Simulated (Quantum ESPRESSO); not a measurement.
# Band gap under strain: Cl-SiSi-Cl chair monolayer

Runs of a Cl-SiSi-Cl chair monolayer, by PBE in Quantum ESPRESSO; each point is a run of its own.

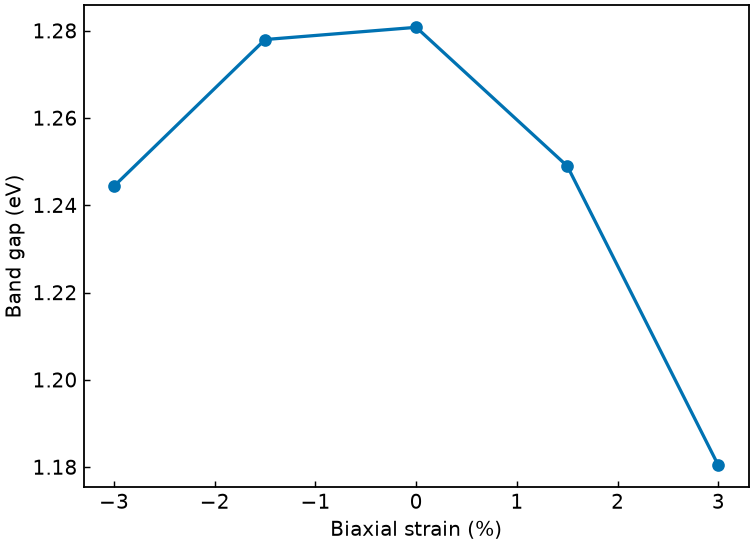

The gap is 1.28 eV in the starting cell, from which the strain counts, 1.24 eV at −3 % and 1.18 eV at +3 %. It is widest at 0 %. The gaps are taken between the mesh's k-points, so a finer mesh can make them a little smaller.

```
Biaxial strain (%)  Band gap (eV)
                −3           1.24
              −1.5           1.28
                 0           1.28
               1.5           1.25
                 3           1.18
```

Unless a measurement is named, the values are calculated.

Run time: 4 min on 2 MPI ranks of AMD EPYC 9R45 (Zen 5), shared host (Quantum ESPRESSO, whole script of 5 runs, PBE, SiCl, k-mesh 12×12×1, cutoff 40 Ry).

[This study's Quantum ESPRESSO runs used version 7.5.]
